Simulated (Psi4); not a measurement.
# Excited-state calculation of CHP

The run: excited-state calculation of CHP (methylidynephosphane), SMILES C#P. Method and program: TDA (BP86)/6-31G, RKS (Psi4 1.11).

The geometry was optimised with BP86/6-31G.

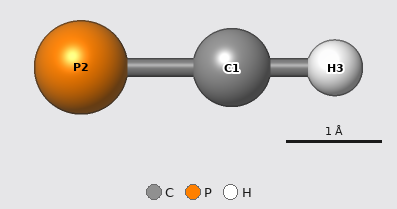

**Figure 1.** The structure (ball-and-stick view, seen on its broad side; atoms are numbered from 1 in the order of the input).

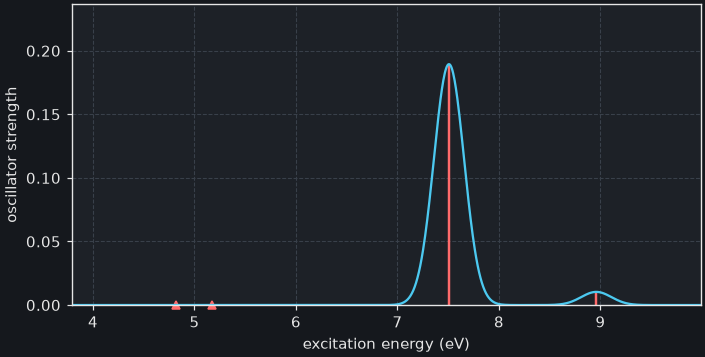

**Figure 2.** Computed excitations as sticks (degenerate states added up, dark ones marked on the axis), with a Gaussian envelope of 0.35 eV full width at half maximum, scaled to the tallest. Of the 6 states the lowest lies at 4.82 eV (f = 0.000); the strongest line is at 7.51 eV, or 165 nm (f = 0.189, summed over 2 states that lie within 0.004 eV).

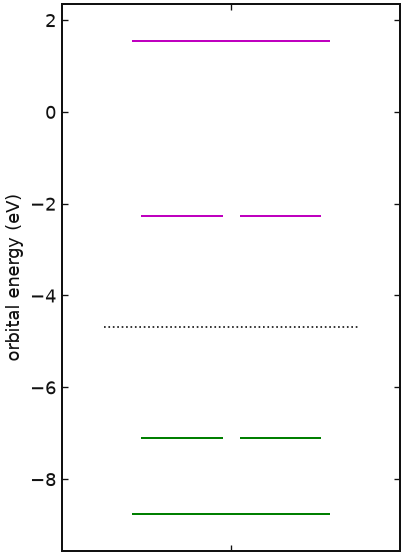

**Figure 3.** Orbital energies near the frontier; the dotted line parts filled from empty levels, and levels within 0.02 eV of each other stand side by side. Highest filled −7.09 eV, lowest empty −2.27 eV, 4.82 eV apart.

These pictures come from the run below.

Input (calc.dat)
```python
memory 1600 mb

molecule mol {
  0 1
  C     -0.158897     0.070658    -0.079038
  P      1.159158    -0.517519     0.579808
  H     -1.058000     0.472732    -0.529796
  symmetry c1
}

set {
  basis   6-31G
  save_jk true
}

from psi4.driver.procrouting.response.scf_response import tdscf_excitations
E, wfn = energy('bp86', return_wfn=True)
states = tdscf_excitations(wfn, states=6, tda=True)
```

Run as:
```bash
psi4 -i calc.dat -o calc.out -n 1
```

The program's output
```
Psi4 1.11 release

   => Loading Basis Set <=

    Name: 6-31G
    Role: ORBITAL
    Keyword: BASIS

         ---------------------------------------------------------
                                   SCF
                              RKS Reference
                        1 Threads,   1525 MiB Core
         ---------------------------------------------------------

  ==> Geometry <==

    Molecular point group: c1
    Full point group: Cs

    Geometry (in Angstrom), charge = 0, multiplicity = 1:

       Center              X                  Y                   Z               Mass
    ------------   -----------------  -----------------  -----------------  -----------------
         C            0.600492800412     0.912708436476     0.000000000000    12.000000000000
         P           -0.271592463733    -0.412722252066    -0.000000000000    30.973761998420
         H            1.196960473019     1.816842716428     0.000000000000     1.007825032230

  Running in c1 symmetry.

  Rotational constants: A = 12027520.85148  B =      0.63244  C =      0.63244 [cm^-1]
  Rotational constants: A = 360576003971.11102  B =  18960.02786  C =  18960.02686 [MHz]
  Nuclear repulsion =   35.922093362335126

  Charge       = 0
  Multiplicity = 1
  Electrons    = 22
  Nalpha       = 11
  Nbeta        = 11

  ==> Algorithm <==

  SCF Algorithm Type is DF.
  DIIS enabled.
  MOM disabled.
  Fractional occupation disabled.
  Guess Type is SAD.
  Energy threshold   = 1.00e-06
  Density threshold  = 1.00e-06
  Integral threshold = 1.00e-12

  ==> Primary Basis <==

  Basis Set: 6-31G
    Blend: 6-31G
    Number of shells: 14
    Number of basis functions: 24
    Number of Cartesian functions: 24
    Spherical Harmonics?: false
    Max angular momentum: 1

  ==> DFT Potential <==

   => LibXC <=

    Version 7.1.2

   => Composite Functional: BP86 <=

    BP86 GGA Exchange-Correlation Functional

    Deriv               =              1
    GGA                 =           TRUE
    Meta                =          FALSE

    Exchange Hybrid     =          FALSE
    MP2 Hybrid          =          FALSE

   => Exchange Functionals <=

    1.0000     XC_GGA_X_B88

   => Correlation Functionals <=

    1.0000     XC_GGA_C_P86

   => LibXC Density Thresholds  <==

    XC_GGA_C_P86:  1.00E-15
    XC_GGA_X_B88:  1.00E-15

   => Molecular Quadrature <=

    Radial Scheme          =       TREUTLER
    Pruning Scheme         =           NONE
    Nuclear Scheme         =       TREUTLER

    Blocking Scheme        =         OCTREE
    BS radius alpha        =              1
    Pruning alpha          =              1
    Radial Points          =             75
    Spherical Points       =            302
    Total Points           =          64549
    Total Blocks           =            543
    Max Points             =            256
    Max Functions          =             24
    Weights Tolerance      =       1.00E-15

   => Loading Basis Set <=

    Name: (6-31G AUX)
    Role: JKFIT
    Keyword: DF_BASIS_SCF

  ==> Integral Setup <==

  DFHelper Memory: AOs need 0.002 GiB; user supplied 1.078 GiB.
  SCF_SUBTYPE=INCORE selected. In-core MEM_DF algorithm will be used.
  Using in-core AOs.

  ==> MemDFJK: Density-Fitted J/K Matrices <==

    J tasked:                   Yes
    K tasked:                    No
    wK tasked:                   No
    Memory [MiB]:              1103
    Algorithm:                 Core
    Schwarz Cutoff:           1E-12
    Mask sparsity (%):       0.0000
    Fitting Condition:        1E-10

   => Auxiliary Basis Set <=

  Basis Set: (6-31G AUX)
    Blend: CC-PVDZ-JKFIT
    Number of shells: 69
    Number of basis functions: 236
    Number of Cartesian functions: 236
    Spherical Harmonics?: false
    Max angular momentum: 3

  Cached 100.0% of DFT collocation blocks in 0.040 [GiB].

  Minimum eigenvalue in the overlap matrix is 2.2328800912E-02.
  Reciprocal condition number of the overlap matrix is 6.2783464560E-03.
    Using symmetric orthogonalization.

  ==> Pre-Iterations <==

  SCF Guess: Superposition of Atomic Densities via on-the-fly atomic UHF (no occupation information).

   -------------------------
    Irrep   Nso     Nmo
   -------------------------
     A         24      24
   -------------------------
    Total      24      24
   -------------------------

  ==> Iterations <==

                           Total Energy        Delta E     RMS |[F,P]|

   @DF-RKS iter SAD:  -379.61618488314878   -3.79616e+02   0.00000e+00
   @DF-RKS iter   1:  -379.71307461753759   -9.68897e-02   2.93735e-02 ADIIS/DIIS
   @DF-RKS iter   2:  -378.54442841069044    1.16865e+00   4.88110e-02 ADIIS/DIIS
   @DF-RKS iter   3:  -379.95946610818726   -1.41504e+00   6.61805e-03 ADIIS/DIIS
   @DF-RKS iter   4:  -379.97823126440790   -1.87652e-02   2.26927e-03 ADIIS/DIIS
   @DF-RKS iter   5:  -379.98048129341828   -2.25003e-03   5.72289e-04 ADIIS/DIIS
   @DF-RKS iter   6:  -379.98059258760230   -1.11294e-04   1.84896e-04 ADIIS/DIIS
   @DF-RKS iter   7:  -379.98060497029439   -1.23827e-05   2.65833e-05 DIIS
   @DF-RKS iter   8:  -379.98060522609944   -2.55805e-07   1.72507e-06 DIIS
   @DF-RKS iter   9:  -379.98060522718066   -1.08122e-09   1.09232e-07 DIIS
  Energy and wave function converged.

  ==> Post-Iterations <==

   Electrons on quadrature grid:
      Ntotal   =   22.0000007517 ; deviation = 7.517e-07

    Orbital Energies [Eh]
    ---------------------

    Doubly Occupied:

       1A    -76.377251     2A     -9.961351     3A     -6.337285
       4A     -4.553228     5A     -4.553228     6A     -4.552169
       7A     -0.665795     8A     -0.501542     9A     -0.322165
      10A     -0.260725    11A     -0.260725

    Virtual:

      12A     -0.083550    13A     -0.083550    14A      0.056612
      15A      0.112597    16A      0.230911    17A      0.285563
      18A      0.285563    19A      0.367854    20A      0.537676
      21A      0.537676    22A      0.770368    23A      0.808253
      24A      1.000651

    Final Occupation by Irrep:
              A
    DOCC [    11 ]
    NA   [    11 ]
    NB   [    11 ]

  @DF-RKS Final Energy:  -379.98060522718066

   => Energetics <=

    Nuclear Repulsion Energy =             35.9220933623351257
    One-Electron Energy =                -594.5016524790270296
    Two-Electron Energy =                 207.5514290811512410
    DFT Exchange-Correlation Energy =     -28.9524751916399694
    Empirical Dispersion Energy =           0.0000000000000000
    VV10 Nonlocal Energy =                  0.0000000000000000
    Total Energy =                       -379.9806052271806607

Computation Completed

Properties will be evaluated at   0.000000,   0.000000,   0.000000 [a0]

Properties computed using the SCF density matrix

 Multipole Moments:

 ------------------------------------------------------------------------------------
     Multipole            Electronic (a.u.)      Nuclear  (a.u.)        Total (a.u.)
 ------------------------------------------------------------------------------------

 L = 1.  Multiply by 2.5417464519 to convert [e a0] to [Debye]
 Dipole X            :         -1.1661328            1.3719985            0.2058656
 Dipole Y            :         -1.7714289            2.0829687            0.3115398
 Dipole Z            :         -0.0000000            0.0000000           -0.0000000
 Magnitude           :                                                    0.3734136

 ------------------------------------------------------------------------------------

	total time  =          1 seconds =       0.02 minutes

******************************************************************************************
**********                               WARNING                                **********
**********       The names of excited state variables changed between 1.5       **********
**********     and 1.6. For a quick solution, remove the symmetry specifier     **********
**********   from the variable name. For full details, see 'Notes on Psivars'   **********
**********                        in the documentation.                         **********
******************************************************************************************

         ---------------------------------------------------------
                         TDSCF excitation energies
         ---------------------------------------------------------

  ==> Options <==

     Residual threshold  : 1.0000e-04
     Initial guess       : denominators
     Reference           : RHF
     Solver type         : TDA (Davidson)

  ==> Requested Excitations <==

      6 singlet states with A symmetry

  ==> Seeking the lowest 6 singlet states with A symmetry

                         Generalized Davidson Solver

  ==> Options <==

    Max number of iterations        = 60
    Eigenvector tolerance           = 1.0000e-04
    Max number of expansion vectors = 1200

  => Iterations <=
                           Max[D[value]]     Max[|R|]   # vectors
  DavidsonSolver iter   1:   3.29926e-01  2.68736e-02     24
  DavidsonSolver iter   2:   1.13480e-03  3.95902e-04     29
  DavidsonSolver iter   3:   2.40631e-07  4.06127e-05     32      Converged

******************************************************************************************
**********                               WARNING                                **********
**********  Length-gauge rotatory strengths are **NOT** gauge-origin invariant  **********
******************************************************************************************

                                    Excitation Energy         Total Energy        Oscillator Strength             Rotatory Strength
     #   Sym: GS->ES (Trans)        au              eV              au          au (length)    au (velocity)    au (length)    au (velocity)
    ---- -------------------- --------------- --------------- --------------- --------------- --------------- --------------- ---------------
     1        A->A (1 A)       0.17718         4.82118        -379.80343       0.0000          0.0000         -0.0000         -0.0000
     2        A->A (1 A)       0.19027         5.17742        -379.79034       0.0000          0.0000         -0.0000         -0.0000
     3        A->A (1 A)       0.19027         5.17742        -379.79034       0.0000          0.0000         -0.0000         -0.0000
     4        A->A (1 A)       0.27590         7.50775        -379.70470       0.0947          0.0472         -0.0000         -0.0000
     5        A->A (1 A)       0.27590         7.50775        -379.70470       0.0947          0.0472          0.0000          0.0000
     6        A->A (1 A)       0.32926         8.95949        -379.65135       0.0104          0.0224         -0.0000         -0.0000

Contributing excitations
Only contributions with abs(coeff) > 1.00e-01 will be printed:

Excited State    1 (1 A):   0.17718 au   257.17 nm f = 0.0000
  Sums of squares: Xssq =  1.000000e+00
     10a  ->  12a    -0.707110 (50.000%)
     11a  ->  13a     0.707104 (50.000%)

Excited State    2 (1 A):   0.19027 au   239.47 nm f = 0.0000
  Sums of squares: Xssq =  1.000000e+00
     10a  ->  13a    -0.707025 (49.988%)
     11a  ->  12a     0.707026 (49.989%)

Excited State    3 (1 A):   0.19027 au   239.47 nm f = 0.0000
  Sums of squares: Xssq =  1.000000e+00
     10a  ->  12a     0.707023 (49.988%)
     11a  ->  13a     0.707028 (49.989%)

Excited State    4 (1 A):   0.27590 au   165.14 nm f = 0.0947
  Sums of squares: Xssq =  1.000000e+00
      8a  ->  12a    -0.157416 ( 2.478%)
      9a  ->  12a     0.977284 (95.508%)
     11a  ->  15a     0.109467 ( 1.198%)

Excited State    5 (1 A):   0.27590 au   165.14 nm f = 0.0947
  Sums of squares: Xssq =  1.000000e+00
      8a  ->  13a     0.157416 ( 2.478%)
      9a  ->  13a    -0.977285 (95.509%)
     10a  ->  15a    -0.109467 ( 1.198%)

Excited State    6 (1 A):   0.32926 au   138.38 nm f = 0.0104
  Sums of squares: Xssq =  1.000000e+00
     11a  ->  14a     0.992610 (98.527%)

******************************************************************************************
**********                               WARNING                                **********
**********       The names of excited state variables changed between 1.5       **********
**********     and 1.6. For a quick solution, remove the symmetry specifier     **********
**********   from the variable name. For full details, see 'Notes on Psivars'   **********
**********                        in the documentation.                         **********
******************************************************************************************

    Psi4 run time: 0:00:01.70
```

Summary

- outcome: converged
- total energy: −379.980605 hartree
- basis functions: 24
- HOMO: −7.09 eV
- LUMO: −2.27 eV
- dipole moment: 0.95 D
- lowest excitation: 4.82 eV
- hardware: 1 thread of AMD EPYC (Zen 5), 96 GiB of memory available, shared host
- wall time: 2.4 s
- peak memory: 0.24 GiB
